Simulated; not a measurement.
# TaBr: one candidate of a structure search, part 2 of 2

Aim: relax a trial structure of TaBr and see where it ends.

DFT PBE, scalar-relativistic, plane waves, PAW.

**5. Full relaxation**

The end of the coarse run is made exact in the group found at a tolerance of 0.06 Å and reduced to its primitive cell.

The input, input.yaml:

```yaml
crystal:
  lattice:
    - [0.0, 2.7108491048, 2.7108491048]
    - [2.7108491048, 0.0, 2.7108491048]
    - [2.7108491048, 2.7108491048, 0.0]
  atoms:
    - { symbol: Ta, position: [0.0, 0.0, 0.0], spin: 0.25 }
    - { symbol: Br, position: [0.5, 0.5, 0.5] }
basis:
  ecutwfc: 420
kpoints:
  mp_grid: { grid: [18, 18, 18] }
hamiltonian:
  xc: pbe
scf:
  occupations: { method: gaussian, width: 0.1 }
output:
  forces: true
  stress: true
  eigenvalues: true
  populations: true
  write_density: true
  write_potential: true
  elf: true
  volumetric_format: npy
magnetization:
  spin_polarized: true
relax:
  adjacent_minimum: "off"
  f_tol: 0.01
  max_steps: 80
  cell: { stress_tol: 0.05 }
```

Run with:

```sh
> dft run input.yaml --threads 1 --pin off --max-ram 2560MiB --backend cpu --events-out ev --progress --plain --runs-dir out
```

What it wrote, cut to the lines that bear on the results:

```text
Warning: RAYON_NUM_THREADS=1 ignored (pool sized by the plan → 1); use --threads N
[...]
Pseudopotentials: kind: paw
Pseudopotential: Ta, paw, valence charge 13, recommended cutoff 420 eV (normal), Ta.paw
Pseudopotential: Br, paw, valence charge 7, recommended cutoff 420 eV (normal), Br.paw
Functional definition: PBE
[...]
Crystal: 2 atoms, lattice volume = 39.842 Å³
Basis set: ecut = 420 eV, 749 PW (Γ), exchange–correlation on 54×54×54 points (8 copies of the dense FFT grid, shifted against one another)
Bands: 15, of which v1, the nominal top of the filled ones, is band 10 counted from 1 (9 counted from 0)
Symmetry: 48 space group operations
Space group: Fm-3m (ITA 225), of the structure as read, at distance tolerance 3.4e-5 Å
Magnetic group: BNS 225.116 (UNI 1618), of the structure as read, at distance tolerance 3.4e-5 Å
k-points: 195 of 5832
[...]
Starting moments: Σ|m| = 0.25 μB on 1 of 2 sites
[...]
WARN: the starting moments were not kept: the SCF closed with an absolute magnetisation of 2.6e-6 μB, where they sum to 0.25 μB in size (1 site). That is at most 0.1 of that sum. Measured as dr2_m measures the in/out step, that magnetisation stands 9.2e-13 eV from none, at or under the [...]
       -0.000000      -0.007106      -0.000000
        0.000000      -0.000000      -0.007106
  P = ⅓ Tr σ = -0.0071 GPa (-0.071 kbar)
--- Band table (eV; the first three rows and the last of 390) ---
  k-point 0 ↑: bands = ["-54.1771", "-20.7008", "-20.7008", "-20.7008", "-4.6223", "9.1713", "9.1713", "9.1713", "12.9945", "12.9945", "12.9945", "13.1217", "13.4846", "13.4846", "21.5592"]
[...]
--- Relaxed structure (3 steps of the walk, 3 accepted, 1 SCFs on fresh bases) ---
  F+E_penalty+E_count = -12712.23937477 eV   max|allowed force component| = 2.498e-29 eV/Å   (the final SCF, on the basis selected at the relaxed cell)
  cell:  # Å, volume = 40.2432 Å³
    - [2.547686016447795e-34, 2.7199071560721575, 2.7199071560721575]
    - [2.7199071560721575, -2.468431985211578e-34, 2.7199071560721575]
    - [2.7199071560721575, 2.7199071560721575, 2.6269400476840116e-34]
  atoms:
    - { symbol: Ta, position: [-2.131357965639117e-34, 2.3681755173768064e-34, 2.13135796563911e-34] }
    - { symbol: Br, position: [0.49999999999999994, 0.49999999999999994, 0.49999999999999994] }
--- Löwdin populations: 2 sites ---
  site symbol       q [e]    m [muB]
     0     Ta     13.0798     0.0000
     1     Br      6.6808     0.0000
  spilling = 0.011972 (of n_electrons = 20.000000)
```

Run time: 40 s. Hardware: 1 thread of Intel Xeon 6975P-C (Granite Rapids), shared host; peak memory 0.54 GiB.

Relaxation path:

```
step  E - E(step 1) (eV/cell)  largest force component (eV/Å)  pressure (GPa)  volume (Å³)
   1                   0.0000                          0.0000            0.87        39.84
   2                  -0.0006                          0.0000           -0.46        40.46
   3                  -0.0010                          0.0000           -0.01        40.24
   4                  -0.0011                          0.0000           -0.01        40.24
```

Step 1 is the start. Step 4 repeats the geometry before it on a plane-wave basis chosen anew for that cell, so its energy need not be comparable with the rows above.

Lengths and angles in the start's conventional setting:

|  | before | after | change |
| --- | --- | --- | --- |
| a (Å) | 5.422 | 5.440 | +0.3 % |
| b (Å) | 5.422 | 5.440 | +0.3 % |
| c (Å) | 5.422 | 5.440 | +0.3 % |
| volume (Å³/atom) | 19.92 | 20.12 | +1.0 % |
| shortest distance (Å) | 2.711 | 2.720 | +0.3 % |
| space group (0.01 Å) | Fm-3m | Fm-3m | same |

The run keeps the 48 symmetry operations of the start, so it could not have lowered the symmetry.

Per atom:

| atom | Löwdin electrons |
| --- | --- |
| Ta1 | 13.08 |
| Br2 | 6.68 |

The Löwdin counts miss 0.24 of the 20 electrons, which the atomic orbitals do not span, so they are no charges.

The maps below are laid out on this run's own conventional cell (a, b, c = 5.440, 5.440, 5.440 Å).

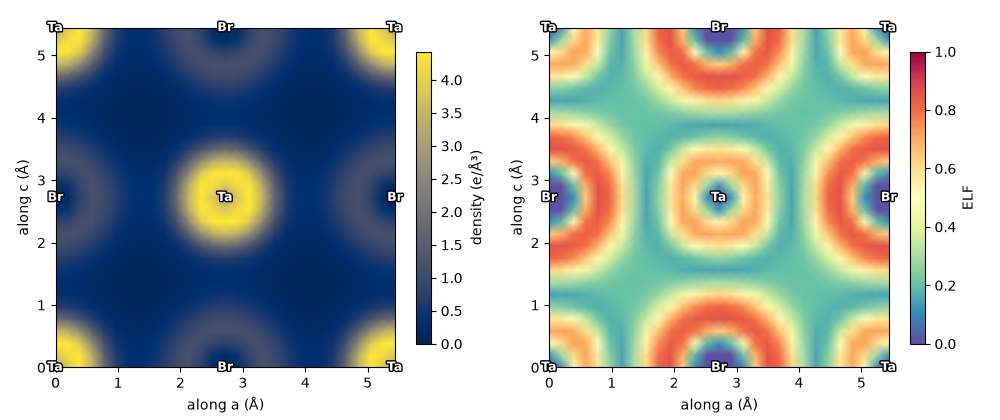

Density (left) and ELF (right) in a lattice plane of the grid's cell (edges 5.44 and 5.44 Å, at 0.000 of the third edge), which holds Ta and Br. Only atoms in the plane are labelled. Both are smooth fields of the valence electrons: close to the nuclei they are not physical.

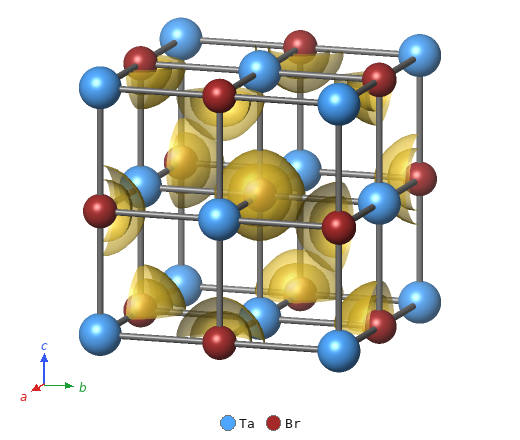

Surface of ELF = 0.80, drawn in one cell.

Outside the cores ELF peaks at 0.86 in the shell around Br, 0.8 Å from Br.

**6. Outcome**

This closing draws on all 2 parts. Changes of volume or cell count from the first structure of part 1.

| quantity | value |
| --- | --- |
| symmetry at the end (tolerance 0.05 Å) | space group Fm-3m (No. 225) |
| conventional cell | a = 5.440 Å, b = 5.440 Å, c = 5.440 Å, α = 90.00°, β = 90.00°, γ = 90.00° |
| volume | 20.12 Å³/atom |
| energy over the elements | +1.60 eV/atom |
| gap on the mesh | none (metal) |

In words: The space group Fm-3m (No. 225) is kept, and the volume per atom shrinks by 19.3 % from the first guess. The formation energy is positive, so the separate elements lie lower. No finished test with a distortion of lower symmetry is shown, so the end may be a saddle point. Spin-orbit coupling is left out for Ta. Other magnetic orders were not searched.
